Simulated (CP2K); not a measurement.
**C3H7Cl (1-chloropropane): SVWN5/6-31G(d) (spherical functions)**

What is the energy change on altering one bond length of C3H7Cl (1-chloropropane) at SVWN5/6-31G* (spherical functions)? 

The calculation is run with CP2K 2026.2.

3 further runs of the same task are left out: 3 that didn't finish.

## Step 1: The system as given

C3H7Cl has 11 atoms, charge 0, and is taken as a singlet. As SMILES, `CCCCl`. The coordinates come from a PBE0-D4/def2-TZVP relaxation. This is one conformer, not always the lowest.

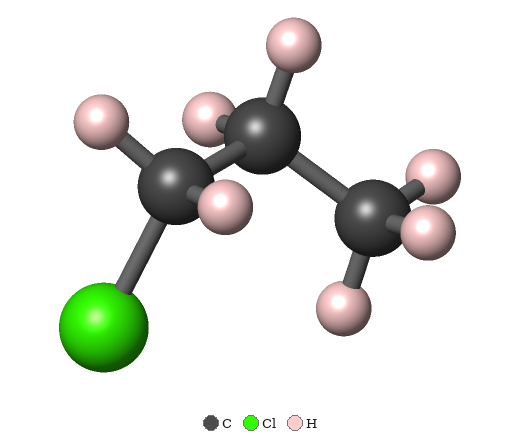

Viewed from a chosen angle; carbon dark grey, chlorine green, hydrogen pink.

## Step 2: The energy at SVWN5/6-31G(d) (spherical functions)

Input file calc.inp:

```
&GLOBAL
 PROJECT_NAME calc
 RUN_TYPE ENERGY
 PRINT_LEVEL MEDIUM
&END GLOBAL

&FORCE_EVAL
 METHOD QUICKSTEP
 &DFT
  BASIS_SET_FILE_NAME ./6_31gs.basis
  POTENTIAL_FILE_NAME POTENTIAL
  &QS
   METHOD GAPW
   EPS_DEFAULT 1.0E-10
  &END QS
  &MGRID
   CUTOFF 280
   REL_CUTOFF 50
   NGRIDS 4
  &END MGRID
  &POISSON
   PERIODIC NONE
   POISSON_SOLVER MULTIPOLE
  &END POISSON
  &SCF
   SCF_GUESS ATOMIC
   EPS_SCF 1.0E-06
   MAX_SCF 40
   &OT
    MINIMIZER CG
    PRECONDITIONER FULL_SINGLE_INVERSE
    LINESEARCH 3PNT
   &END OT
   &OUTER_SCF
    EPS_SCF 1.0E-06
    MAX_SCF 10
   &END OUTER_SCF
  &END SCF
  &XC
   &XC_FUNCTIONAL
    &LDA_X
    &END LDA_X
    &LDA_C_VWN
    &END LDA_C_VWN
   &END XC_FUNCTIONAL
  &END XC
  &PRINT
   &MOMENTS
    PERIODIC F
    REFERENCE COM
    MAX_MOMENT 1
   &END MOMENTS
   &MO_CUBES
    NLUMO 3
    NHOMO -1
    WRITE_CUBE F
   &END MO_CUBES
   &LOWDIN ON
   &END LOWDIN
   &HIRSHFELD OFF
   &END HIRSHFELD
  &END PRINT
 &END DFT
 &SUBSYS
  &CELL
   ABC 10.3 10.4 10.5
   PERIODIC NONE
  &END CELL
  &COORD
   UNIT bohr
   C     -1.5333238     1.8972850     0.0805023
   C     -0.2575697    -0.4663844     1.0839469
   C      1.8390815    -1.4514986    -0.5867600
   Cl     0.6948523    -2.4938716    -3.5938811
   H     -2.4109126     1.5420165    -1.7517761
   H     -3.0008851     2.5498075     1.3751537
   H     -0.1710202     3.4330655    -0.1572252
   H     -1.6480302    -1.9687167     1.3730750
   H      0.5875159    -0.0803134     2.9366344
   H      2.7807320    -3.0749623     0.2583256
   H      3.2427700     0.0060471    -0.9790671
  &END COORD
  &TOPOLOGY
   &CENTER_COORDINATES
   &END CENTER_COORDINATES
  &END TOPOLOGY
  &KIND C
   BASIS_SET 6-31Gs
   POTENTIAL ALL
   LEBEDEV_GRID 194
   RADIAL_GRID 100
  &END KIND
  &KIND Cl
   BASIS_SET 6-31Gs
   POTENTIAL ALL
   LEBEDEV_GRID 194
   RADIAL_GRID 100
  &END KIND
  &KIND H
   BASIS_SET 6-31Gs
   POTENTIAL ALL
   LEBEDEV_GRID 194
   RADIAL_GRID 100
  &END KIND
 &END SUBSYS
&END FORCE_EVAL
```

Run with:

```bash
$ OMP_NUM_THREADS=1 cp2k.psmp -i calc.inp > calc.out 2>&1
```

The program printed:

```text
CP2K| version string:                                       CP2K version 2026.2
[...]
 GLOBAL| Method name                                                        CP2K
[...]
 GLOBAL| Run type                                                         ENERGY
[...]
 DFT| Spin restricted Kohn-Sham (RKS) calculation                            RKS
 DFT| Multiplicity                                                             1
[...]
 DFT| Charge                                                                   0
[...]
 FUNCTIONAL| LDA_X:
[...]
 FUNCTIONAL| LDA_C_VWN:
[...]
 QS| Method:                                                                GAPW
[...]
 QS| Density cutoff [a.u.]:                                                140.0
[...]
 QS| Relative density cutoff [a.u.]:                                        25.0
[...]
                             - Atoms:                                         11
[...]
                             - Spherical basis functions:                     74
[...]
 Number of electrons:                                                         42
[...]
     1 OT CG       0.64E-01    0.5     1.03379746      -549.5732150519 -5.50E+02
[...]
    39 OT CG       0.12E-02    0.5     0.00000065      -576.0848409831 -2.39E-12
  *** SCF run converged in    39 steps ***
[...]
  Overlap energy of the core charge distribution:               0.00000594732979
  Self energy of the core charge distribution:               -296.05398396594865
  Core Hamiltonian energy:                                   -283.93257039918717
  Hartree energy:                                              85.60561522980043
  Exchange-correlation energy:                                -11.58720026846064
[...]
                     Mulliken Population Analysis
 #  Atom  Element  Kind  Atomic population                           Net charge
       1     C        1          6.529119                             -0.529119
       2     C        1          6.310287                             -0.310287
       3     C        1          6.437977                             -0.437977
       4     Cl       2         17.073446                             -0.073446
       5     H        3          0.803114                              0.196886
       6     H        3          0.819955                              0.180045
       7     H        3          0.826583                              0.173417
       8     H        3          0.812649                              0.187351
       9     H        3          0.821846                              0.178154
      10     H        3          0.780641                              0.219359
      11     H        3          0.784383                              0.215617
 # Total charge                             42.000000                 -0.000000
[...]
  Dipole moment [Debye]
    X=  0.4506081E+00 Y=  0.7608452E+00 Z=  0.1969498E+01  Total=      2.1589012
[...]
 HOMO - LUMO gap [eV] :    6.810724
 ENERGY| Total FORCE_EVAL ( QS ) energy [hartree]           -576.084840983101799
[...]
```

It took 3.6 min on 1 thread of Arm Neoverse V1, shared host; peak memory 0.57 GiB.

## Step 3: The distorted shape at the same level

Input file calc.inp:

```
&GLOBAL
   PROJECT_NAME calc
   RUN_TYPE ENERGY
   PRINT_LEVEL MEDIUM
&END GLOBAL

&FORCE_EVAL
   METHOD Quickstep
   &DFT
      BASIS_SET_FILE_NAME ./6_31gs.basis
      POTENTIAL_FILE_NAME POTENTIAL
      &QS
         METHOD GAPW
         EPS_DEFAULT 1.0E-10
      &END QS
      ! real-space grids
      &MGRID
         CUTOFF 280
         REL_CUTOFF 50
         NGRIDS 4
      &END MGRID
      &POISSON
         PERIODIC NONE
         POISSON_SOLVER MULTIPOLE
      &END POISSON
      ! SCF settings
      &SCF
         SCF_GUESS ATOMIC
         EPS_SCF 1.0E-07
         MAX_SCF 80
         ADDED_MOS 3
         &DIAGONALIZATION
            ALGORITHM STANDARD
         &END DIAGONALIZATION
         &MIXING
            METHOD PULAY_MIXING
            ALPHA 0.2
            NBUFFER 4
         &END MIXING
      &END SCF
      ! exchange and correlation
      &XC
         &XC_FUNCTIONAL
            &LDA_X
            &END LDA_X
            &LDA_C_VWN
            &END LDA_C_VWN
         &END XC_FUNCTIONAL
      &END XC
      ! extra output
      &PRINT
         &MOMENTS
            PERIODIC F
            REFERENCE COM
            MAX_MOMENT 1
         &END MOMENTS
         &MO ON
            ENERGIES T
            OCCUPATION_NUMBERS T
            NDIGITS 6
            &EACH
               QS_SCF 0
            &END EACH
            ADD_LAST NUMERIC
         &END MO
         &LOWDIN ON
         &END LOWDIN
         &HIRSHFELD OFF
         &END HIRSHFELD
      &END PRINT
   &END DFT
   &SUBSYS
      &CELL
         ABC 10.3 10.9 10.5
         PERIODIC NONE
      &END CELL
      &COORD
         C      4.272273     6.574029     5.466500
         C      4.947373     5.323228     5.997500
         C      6.056873     4.801929     5.113400
         Cl     5.451373     4.250328     3.522100
         H      3.807873     6.386028     4.496900
         H      3.495673     6.919329     6.151600
         H      4.993173     7.386728     5.340700
         H      4.211573     4.528228     6.150500
         H      5.394573     5.527528     6.977900
         H      6.804327     3.513272     5.784204
         H      6.799673     5.573228     4.905800
      &END COORD
      &KIND C
         BASIS_SET 6-31Gs
         POTENTIAL ALL
         LEBEDEV_GRID 194
         RADIAL_GRID 100
      &END KIND
      &KIND Cl
         BASIS_SET 6-31Gs
         POTENTIAL ALL
         LEBEDEV_GRID 194
         RADIAL_GRID 100
      &END KIND
      &KIND H
         BASIS_SET 6-31Gs
         POTENTIAL ALL
         LEBEDEV_GRID 194
         RADIAL_GRID 100
      &END KIND
   &END SUBSYS
&END FORCE_EVAL
```

Run with:

```bash
$ OMP_NUM_THREADS=1 cp2k.psmp -i calc.inp > calc.out 2>&1
```

The program printed, cut to the lines that bear on the results:

```text
CP2K| version string:                                       CP2K version 2026.2
[...]
 GLOBAL| Method name                                                        CP2K
[...]
 GLOBAL| Run type                                                         ENERGY
[...]
 DFT| Spin restricted Kohn-Sham (RKS) calculation                            RKS
 DFT| Multiplicity                                                             1
[...]
 DFT| Charge                                                                   0
[...]
 FUNCTIONAL| LDA_X:
[...]
 FUNCTIONAL| LDA_C_VWN:
[...]
 QS| Method:                                                                GAPW
[...]
 QS| Density cutoff [a.u.]:                                                140.0
[...]
 QS| Relative density cutoff [a.u.]:                                        25.0
[...]
                             - Atoms:                                         11
[...]
                             - Spherical basis functions:                     74
[...]
 Number of electrons:                                                         42
[...]
     1 NoMix/Diag. 0.20E+00    0.5     0.46295877      -576.4004487014 -5.76E+02
[...]
    24 Pulay/Diag. 0.20E+00    0.7     0.00000008      -576.0175692948  4.46E-08
  *** SCF run converged in    24 steps ***
[...]
  Overlap energy of the core charge distribution:               0.00000505125163
  Self energy of the core charge distribution:               -296.05398396594865
  Core Hamiltonian energy:                                   -284.24759078248178
  Hartree energy:                                              85.89249351093135
  Exchange-correlation energy:                                -11.46193664088878
[...]
                     Mulliken Population Analysis
 #  Atom  Element  Kind  Atomic population                           Net charge
       1     C        1          6.536832                             -0.536832
       2     C        1          6.313401                             -0.313401
       3     C        1          6.321554                             -0.321554
       4     Cl       2         17.046809                             -0.046809
       5     H        3          0.801425                              0.198575
[...]
  Dipole moment [Debye]
    X=  0.3816334E-01 Y=  0.1130252E+01 Z=  0.1653475E+01  Total=      2.0032234
 ENERGY| Total FORCE_EVAL ( QS ) energy [hartree]           -576.017569294819623
[...]
```

It took 17 s on 1 thread of Arm Neoverse V1, shared host; peak memory 0.83 GiB.

## Step 4: Results

At SVWN5/6-31G* (spherical functions):

| quantity | value |
| --- | --- |
| first shape: total energy | -576.08484 Eh |
| first shape: dipole moment | 2.16 D |
| first shape: HOMO energy | -6.78 eV |
| first shape: LUMO energy | 0.03 eV |
| first shape: HOMO–LUMO gap | 6.81 eV |
| distorted shape: total energy | -576.01757 Eh |
| distorted shape: dipole moment | 2.00 D |
| distorted shape: HOMO energy | -6.55 eV |
| distorted shape: LUMO energy | -1.27 eV |
| distorted shape: HOMO–LUMO gap | 5.28 eV |
| energy change with the C3–H10 bond stretched from 1.089 to 1.634 Å | 1.831 eV |

In words: With the C3–H10 bond stretched from 1.089 to 1.634 Å the energy rises by 1.83 eV (42 kcal/mol). The first shape isn't relaxed at this level, so the change isn't measured from a minimum.
